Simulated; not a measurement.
**Single-point calculation, with input and output: CmTlO2**

System: CmTlO2 (R-3m, 4 atoms in the cell).
Method: DFT PBE+U, scalar-relativistic, plane waves, PAW, Ueff = 4 eV on Cm f, spin-polarised.

The structure was built on a prototype by a generator; it need not be a known phase. It belongs to a series of runs on one base structure; here: coarse mesh, to find the state of the open shells.

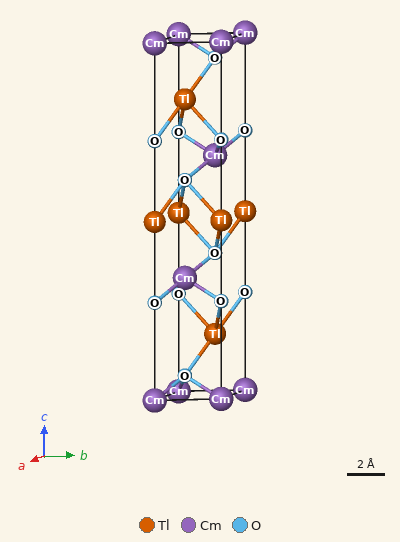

Fig. 1: The structure (ball-and-stick view of the cell 3 times as large as that of the calculation, set on its symmetry axes, seen slightly off an axis).

Input:
```yaml
crystal:
  lattice:
    - [1.8246104275, 1.0534393215, 6.5130657173]
    - [-1.8246104275, 1.0534393215, 6.5130657173]
    - [0.0, -2.106878643, 6.5130657173]
  atoms:
    - { symbol: Tl, position: [0.5, 0.5, 0.5] }
    - { symbol: Cm, position: [0.0, 0.0, 0.0], spin: 0.5 }
    - { symbol: O, position: [0.2737230003, 0.2737230003, 0.2737230003] }
    - { symbol: O, position: [0.7262769997, 0.7262769997, 0.7262769997] }
basis:
  ecutwfc: 420
  ecutrho_ratio: 4
kpoints:
  mp_grid: { grid: [5, 5, 5] }
hamiltonian:
  xc: pbe
  hubbard: { sites: [{ species: Cm, l: f, u_eff: 4.0 }] }
scf:
  occupations: { method: gaussian, width: 0.05 }
output:
  forces: true
  stress: true
  eigenvalues: true
  populations: true
  hubbard: { sites: [{ species: Cm, l: f }] }
magnetization:
  spin_polarized: true
```

Hardware: 2 threads of Arm Neoverse V2, 24 GiB of memory available, shared host.

Run as:
```bash
dft run input.yaml --threads 2 --pin off --max-ram 3072MiB --backend cpu --events-out ev --progress --plain --runs-dir out
```

Log:
```
Warning: where an SCF of this run starts from atoms to list the orders of its open shells, Cm (site 1, from 0) starts with 6.90 μB on its 5f shell, in the place of the 0.50 μB that the deck gives it: an open f shell starts with all that it can hold by Hund's first rule. To start from spheres of the given moment, type scf.initial_density.shell_occupations: []
basis.fft_grid_basis auto: the FFT boxes are laid along the combinations [[1, 0, -1], [0, 1, -1], [0, 0, 1]] of the cell's own vectors, 3.649, 3.649 and 6.845 Å long. The dense box has 25×25×48 points. Along the cell's own vectors, as sized, it would have 48×48×48, 3.69 times as many. Of the 12 symmetry operations that the crystal satisfies within crystal.symmetry.tolerance (time reversal apart; of a slab, those that keep its plane) the dense box along the cell's own vectors carries 12, and the one as laid loses 8 of those. basis.fft_grid_basis: typed keeps the cell's own vectors: state it where this run's energies or levels are differenced outside the engine with another run's, or held beside a run that keeps those vectors.
Tl: projections on atomic orbitals take those of the free atom [Xe 4f14] 5d10 6s2 6p1, of charge +0.00 (hamiltonian.pseudopotentials.projection_atoms); the dataset's partial waves leave at most 3.0e-5 of an orbital's norm unspanned inside its sphere
Cm: projections on atomic orbitals take those of the free atom [Xe 4f14 5d10] 5f7 6s2 6p6 6d1 7s2, of charge +0.00 (hamiltonian.pseudopotentials.projection_atoms); the dataset's partial waves leave at most 1.5e-4 of an orbital's norm unspanned inside its sphere
O: projections on atomic orbitals take those of the free atom [He] 2s2 2p4, of charge +0.00 (hamiltonian.pseudopotentials.projection_atoms); the dataset's partial waves leave at most 1.9e-8 of an orbital's norm unspanned inside its sphere
band count auto-derived: 28 (N_el = 43.0; filled up to band 22; 27 by the electrons, moments and atoms)
Engine: dft, aarch64-unknown-linux-gnu
Pseudopotentials: kind: paw
Pseudopotential: Tl, paw, valence charge 13, recommended cutoff 420 eV (normal), Tl.paw
Pseudopotential: Cm, paw, valence charge 18, recommended cutoff 420 eV (normal), Cm.paw
Pseudopotential: O, paw, valence charge 6, recommended cutoff 420 eV (normal), O.paw
Functional definition: PBE
  parameter kappa = 0.804
  parameter beta = 0.06672455060314922
  exchange = pbe_x(kappa = kappa, mu = beta*pi^2/3)
  correlation = pbe_c(beta = beta)
Crystal: 4 atoms, lattice volume = 75.113 Å³
Basis set: ecut = 420 eV, 1443 PW (Γ), FFT grids on a1−a3, a2−a3, a3, exchange–correlation on 50×50×96 points (8 copies of the dense FFT grid, shifted against one another)
Bands: 28, of which v1, the nominal top of the filled ones, is band 22 counted from 1 (21 counted from 0)
Symmetry: 12 space group operations
Space group: R-3m (ITA 166), of the structure as read, at distance tolerance 4.2e-5 Å
Magnetic group: BNS 166.97 (UNI 1327), of the structure as read, at distance tolerance 4.2e-5 Å
k-points: 19 of 125
Non-local potential: Tl, projectors of the file, l = 0: 2, l = 1: 2, l = 2: 2, l = 3: 1
Non-local potential: Cm, projectors of the file, l = 0: 3, l = 1: 2, l = 2: 2, l = 3: 3
Non-local potential: O, projectors of the file, l = 0: 2, l = 1: 2, l = 2: 1
PAW form: soft (Blöchl's): semilocal exchange-correlation on the pseudo side does not see the compensation charge
PAW one-centre angular grid: Tl, 590 points (default); XC on 64 Gauss nodes
PAW one-centre angular grid: Cm, 590 points (default); XC on 64 Gauss nodes
PAW one-centre angular grid: O, 110 points (default); XC on 64 Gauss nodes
Initial density: superposition of atomic densities (chi_scale 0.1, normalization cell, long waves kept (reshape's long-wave potential 0.17 eV rms))
Starting moments: Σ|m| = 0.5 μB on 1 of 4 sites
Initial wavefunctions: pseudopotential atomic-orbital guess
Functional: x = pbe(κ = 0.804, μ = 0.2195149727645171), c = pbe(β = 0.06672455060314922)
SCF iter   1: F=—  HF=-28771.729156 eV  |F-HF|=—  |Δ(HF+E_count)|=         —  Δρ=4.72e-2 (↑4.72e-2 ↓4.27e-2)  dr2=6.27e0  dr2_m=5.34e-2  M=7.000 μB ∫|m|=7.000 μB  β_m=0.30  ethr=3.10e-3  ⟨swp⟩=5.7  Hψ=3778  notcnv=0
Mixer restart at iter 1: flushing history
preconditioner: auto → Resta (q_TF=auto, 2.486 Å⁻¹)  ε∞=6.8  [insulator: Δε(μ)=0.969 eV  Ē_g=11.402 eV  σ=0.050 eV  W_gap=1.00  n_scr=22 (ndim 8)  ℏωp=27.4 eV  f_vac=0.000  D(μ)=0.00/eV (n_scr^D=0)  ε∞_Penn≈6.8]
spin=Collinear: Resta preconditioning applied to the charge; magnetization (m = ρ↑ − ρ↓) channel mixes plain (no charge-response kernel on spin).
SCF iter   2: F=—  HF=-28773.741625 eV  |F-HF|=—  |Δ(HF+E_count)|=    2.01e0  Δρ=1.91e-2 (↑1.91e-2 ↓1.43e-2)  dr2=1.21e0  dr2_m=2.41e-2  M=7.000 μB ∫|m|=7.000 μB  β_m=0.48  ethr=3.10e-3  ⟨swp⟩=2.0  Hψ=2231  notcnv=0  defer=41
SCF iter   3: F=—  HF=-28776.113316 eV  |F-HF|=—  |Δ(HF+E_count)|=    2.37e0  Δρ=1.05e-2 (↑1.05e-2 ↓9.29e-3)  dr2=2.68e-1  dr2_m=2.33e-3  M=7.000 μB ∫|m|=7.012 μB  β_m=0.54  ethr=2.81e-3  ⟨swp⟩=3.2  Hψ=2187  notcnv=0  defer=41
SCF iter   4: F=—  HF=-28776.395467 eV  |F-HF|=—  |Δ(HF+E_count)|=   2.82e-1  Δρ=2.75e-3 (↑2.42e-3 ↓2.75e-3)  dr2=1.78e-2  dr2_m=6.65e-4  M=7.000 μB ∫|m|=7.040 μB  β_m=0.65  ethr=6.23e-4  ⟨swp⟩=2.9  Hψ=1918  notcnv=0  defer=32
SCF iter   5: F=—  HF=-28776.415075 eV  |F-HF|=—  |Δ(HF+E_count)|=   1.96e-2  Δρ=1.52e-3 (↑1.23e-3 ↓1.52e-3)  dr2=4.48e-3  dr2_m=2.59e-4  M=7.000 μB ∫|m|=7.061 μB  β_m=0.83  ethr=4.14e-5  ⟨swp⟩=2.4  Hψ=1911  notcnv=0  defer=32
SCF iter   6: F=—  HF=-28776.420109 eV  |F-HF|=—  |Δ(HF+E_count)|=   5.03e-3  Δρ=3.00e-4 (↑2.65e-4 ↓3.00e-4)  dr2=1.87e-4  dr2_m=2.67e-5  M=7.000 μB ∫|m|=7.079 μB  β_m=0.91  ethr=1.04e-5  ⟨swp⟩=2.0  Hψ=1720  notcnv=0  defer=32
SCF iter   7: F=—  HF=-28776.420255 eV  |F-HF|=—  |Δ(HF+E_count)|=   1.46e-4  Δρ=8.70e-5 (↑8.70e-5 ↓7.53e-5)  dr2=1.94e-5  dr2_m=5.95e-7  M=7.000 μB ∫|m|=7.081 μB  β_m=0.96  ethr=4.34e-7  ⟨swp⟩=2.0  Hψ=1833  notcnv=0  defer=32
SCF iter   8: F=—  HF=-28776.420270 eV  |F-HF|=—  |Δ(HF+E_count)|=   1.47e-5  Δρ=2.90e-5 (↑2.31e-5 ↓2.90e-5)  dr2=1.82e-6  dr2_m=1.37e-7  M=7.000 μB ∫|m|=7.081 μB  β_m=0.98  ethr=4.51e-8  ⟨swp⟩=2.0  Hψ=1710  notcnv=0  defer=32
SCF iter   9: F=—  HF=-28776.420272 eV  |F-HF|=—  |Δ(HF+E_count)|=   1.75e-6  Δρ=5.84e-6 (↑5.84e-6 ↓5.60e-6)  dr2=9.81e-8  dr2_m=4.09e-9  M=7.000 μB ∫|m|=7.081 μB  β_m=0.99  ethr=4.24e-9  ⟨swp⟩=2.1  Hψ=1830  notcnv=0  defer=32
SCF iter  10: F=-28776.420272 eV  HF=-28776.420272 eV  |F-HF|=3.00e-9  |Δ(HF+E_count)|=   1.42e-7  Δρ=1.56e-6 (↑1.56e-6 ↓1.33e-6)  dr2=4.92e-9  dr2_m=6.37e-10  M=7.000 μB ∫|m|=7.081 μB  ethr=2.28e-10  ⟨swp⟩=4.8  Hψ=3906  notcnv=0
SCF 1 converged in 10 iterations: F = -28776.420272 eV  dr2 = 4.92e-9
  greatest PAW one-centre occupation: 0.994 electrons in one spin orbital (limit 2), on the Cm atom at site 1 (counted from 0), in its partial waves of l = 0
```

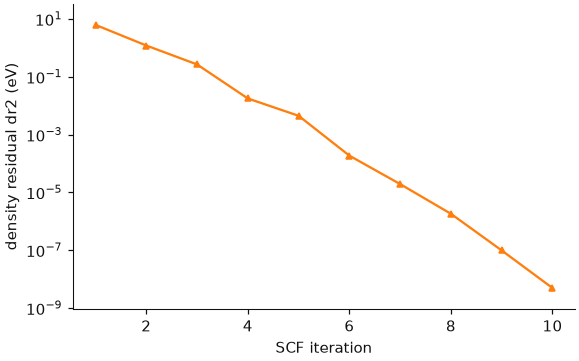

Fig. 2: Convergence of the self-consistent field: density residual dr2 against the SCF iteration. The residual falls at every step.

```
SCF converged after 10 iterations
Magnetization: 7.0000 μB (25.0000 up, 18.0000 down)
Absolute magnetization: 7.0812 μB (∫|ρ↑−ρ↓|, with the PAW one-centre terms)
Spin contamination: 0.0121 ħ² per cell (⟨S²⟩ above its minimum at these occupations)
Per-site moments (μB) at R_I (Å): [(0.005837112442499576, 1.2246834718367785), (6.4539360869995575, 0.9930505792058109), (-0.010938962541199283, 0.9930505792058109), (-0.010938962541197996, 0.9930505792058113)]
Free energy (F): -28776.420272 eV
Harris-Foulkes:  -28776.420272 eV  (|F-HF|=3.00e-9)
Internal energy: -28776.420272 eV  (E = F + TS)
E sigma→0 (E₀):  -28776.420272 eV
Fermi energy:    11.152995 eV
--- Per-component energies (eV) ---
  E_band       = 7.976847
  E_kinetic    = 1036.679464
  E_local      = -3577.330666  (includes V_loc(G=0)·N_el)
  E_nonlocal   = 1197.139139
  E_hartree    = 1354.099934
  E_xc         = -555.503173
  E_vxc        = -523.742440  (∫ρ·V_xc dr)
  E_hubbard    = 0.287051  (on-site DFT+U / exact-exchange correction)
  E_vhub       = -13.637594  (the Hubbard potential's part of the band-sum identity)
  E_paw        = -24384.462693  (= ΣΔE_a)
  E_vpaw       = -819.334552  (= ΣTr[D̂ρ^β])
  E_aug_tail   = 0.004818  (compensation charges beyond the density's cutoff)
  E_ewald      = -3847.334145
  E_smearing   = -0.000000  (= −TS)
  E_closure    = -0.000000  (closes the sum)
  Σ components = -28776.420272   (vs F -28776.420272, Δ=0.00e0)
--- Forces (eV/Å), atoms counted from 1 ---
  atom   1  Tl     0.00000000     0.00000000     0.00000000
  atom   2  Cm     0.00000000     0.00000000    -0.00000000
  atom   3  O     -0.00000000     0.00000000     0.00629163
  atom   4  O      0.00000000    -0.00000000    -0.00629163
  max |Σ_I F_I| component: 4.63e-18 eV/Å
--- Stress (GPa, compression-positive) ---
       -0.028244       0.000000       0.000000
        0.000000      -0.028244      -0.000000
        0.000000      -0.000000      -0.016423
  P = ⅓ Tr σ = -0.0243 GPa (-0.243 kbar)
--- Band table (eV; the first three rows and the last of 38) ---
  k-point 0 ↑: bands = ["-39.7349", "-10.3567", "-9.3835", "-9.3835", "-6.4480", "-5.2018", "-0.3324", "-0.3324", "-0.3262", "-0.0732", "-0.0732", "3.5561", "6.3913", "6.4791", "6.4791", "7.0213", "7.2163", "7.2163", "7.3211", "7.3211", "7.4704", "7.8644", "9.4263", "10.0805", "10.0805", "13.9476", "15.0682", "15.3300"]
  k-point 1 ↑: bands = ["-39.7249", "-10.2166", "-9.9564", "-9.4545", "-5.8898", "-5.4325", "-0.3742", "-0.2332", "-0.2289", "-0.1214", "-0.0873", "4.0292", "6.3415", "6.5950", "6.6025", "6.9770", "7.0088", "7.1194", "7.1988", "7.3916", "7.9386", "8.1156", "9.5720", "9.7434", "9.8056", "13.8708", "14.5150", "15.7096"]
  k-point 2 ↑: bands = ["-39.7084", "-10.6801", "-9.8797", "-9.5671", "-6.1033", "-4.9965", "-0.4436", "-0.1958", "-0.1194", "-0.0857", "-0.0567", "5.2307", "6.2850", "6.7762", "6.7832", "7.0105", "7.0450", "7.1910", "7.1985", "7.4524", "7.8209", "8.1873", "8.5961", "9.6438", "10.1272", "12.2791", "14.0474", "14.9512"]
  k-point 18 ↓: bands = ["-35.9209", "-8.1694", "-7.8499", "-6.7095", "-5.2574", "-4.7315", "-0.3727", "-0.2294", "-0.2255", "-0.1167", "-0.0851", "4.1184", "7.3472", "7.7015", "7.9043", "8.1562", "8.7922", "9.3724", "13.3333", "14.3598", "15.0098", "15.0645", "15.2399", "15.2455", "15.5562", "15.5691", "15.8590", "16.1036"]
Occupation matrices written to [file]
--- Löwdin populations: 4 sites ---
  site symbol       q [e]    m [muB]
     0     Tl     12.6034     0.0186
     1     Cm     17.1048     6.9977
     2      O      6.6010    -0.0135
     3      O      6.6010    -0.0135
  spilling = 0.002090 (of n_electrons = 43.000000)
--- Occupation matrices: 1 shell (run DFT+U table (all-electron-ortho-atomic); ε = 2.12e-4) ---
  Cm1 f_5F: site group D3d (-3m)
  Cm1 f_5F up     Tr n = 6.9794  λ = 0.995 0.995 0.995 0.997 0.998 0.999 0.999  [3× z(x2-y2) 0.30 Eu(0.67) | x(x2-3y2) 1.00 A1u(1.00) | y(3x2-y2) 0.58 A2u(1.00) | 2× xz2 0.46 Eu(1.00)]
  Cm1 f_5F dn     Tr n = 0.1264  λ = 0.001 0.010 0.010 0.013 0.025 0.025 0.042  [z3 0.63 A2u(1.00) | 2× xz2 0.47 Eu(1.00) | x(x2-3y2) 1.00 A1u(1.00) | 2× z(x2-y2) 0.47 Eu(1.00) | y(3x2-y2) 0.63 A2u(1.00)]
  Tr n, λ and their labels are of the run-group-symmetrised matrices; stabiliser: 12 of 24 elements of G0×{1,Θ} (closed), max defect 5.7e-15 at τ = 4.5e-5
```

File populations.tsv:
```
# site	symbol	l	j	q_up	q_dn
# orbitals = lowdin
# n_electrons = 43.000000
# spilling = 0.002090
# projection_atom_Tl: [Xe 4f14] 5d10 6s2 6p1
# projection_atom_Cm: [Xe 4f14 5d10] 5f7 6s2 6p6 6d1 7s2
# projection_atom_O: [He] 2s2 2p4
0	Tl	0_6S	-	0.858257	0.858109
0	Tl	1_6P	-	0.462587	0.444505
0	Tl	2_5D	-	4.990192	4.989780
1	Cm	0_6S	-	0.972192	0.973905
1	Cm	0_7S	-	0.188363	0.171168
1	Cm	1_6P	-	2.979344	2.971146
1	Cm	2_6D	-	0.930741	0.803842
1	Cm	3_5F	-	6.980586	0.133482
2	O	0_2S	-	0.869897	0.867842
2	O	1_2P	-	2.423850	2.439384
3	O	0_2S	-	0.869897	0.867842
3	O	1_2P	-	2.423850	2.439384
```

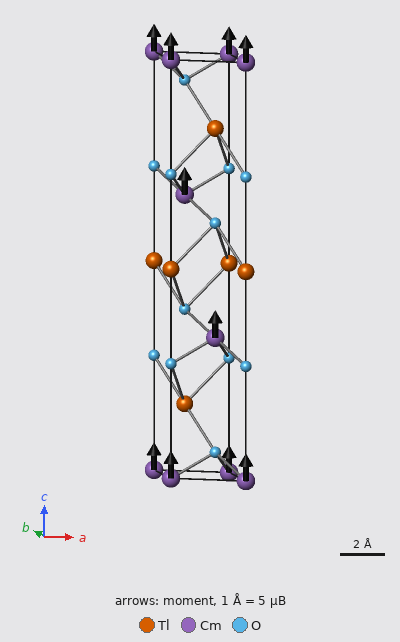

Fig. 3: Magnetic moments of the sites as black arrows (ball-and-stick view of the cell 3 times as large as that of the calculation, set on its symmetry axes, seen slightly off an axis); small moments hardly show. The run is collinear, so the axis drawn is arbitrary. Site moments: Cm2 (6.45 μB). They are counted near the atoms and needn't add up to the moment of the cell. Atoms are counted from 1 in the order of the input.

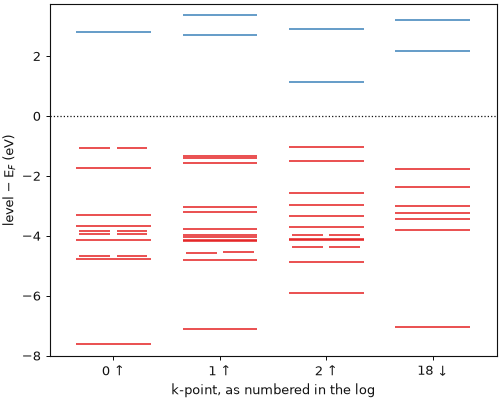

Fig. 4: Kohn–Sham levels near the Fermi level (dotted) at the few k-points that the log prints; levels within 0.02 eV of each other stand side by side. Among these points the highest filled and lowest empty levels are 2.15 eV apart; the gap on the full mesh, 1.52 eV, has an edge at a point that isn't printed.

Summary:

- outcome: converged
- space group (tolerance 0.01 Å): R-3m (166)
- electrons treated: 43
- free energy: −28776.4203 eV
- Fermi energy: 11.153 eV
- gap on the k-point mesh: 1.52 eV
- net moment of the cell: 7.00 μB
- integrated absolute moment: 7.08 μB
- pressure: −0.02 GPa
- largest force (length of the vector): 0.006 eV/Å
- wall time: 4.9 s (CPU time 9 s)
- peak memory: 0.47 GiB

The electronic state found may not be the lowest one. DFT+U on an f shell has many self-consistent states, and spin–orbit coupling is left out here.
